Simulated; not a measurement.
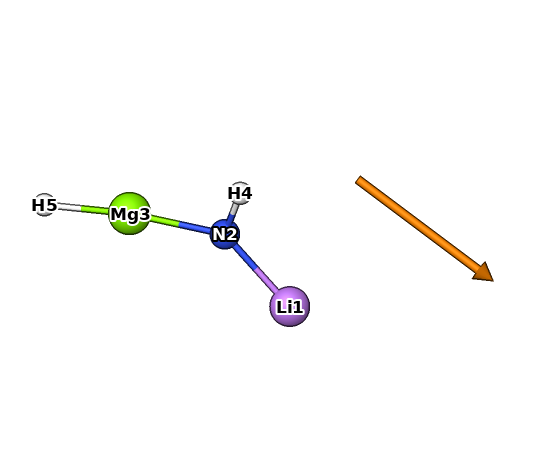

The arrow beside the molecule shows the direction of the dipole moment, from the negative to the positive end (its length means nothing). Computed geometry: PBE0-D4/def2-TZVP optimisation. No frequency run is at hand to confirm it as a minimum. Properties computed with RKS PBE0-D4/def2-TZVP.

Estimate the dipole moment.

Answer. 5.69 D; it points from the side of H5 to the side of Li1 (the outermost atoms at the two ends).

The PBE0-D4/def2-TZVP run behind this (5 atoms in its input) took 6.5 s of wall time on 2 threads of Arm Neoverse V1. The host was shared, so the time is rough. The program was a development build.
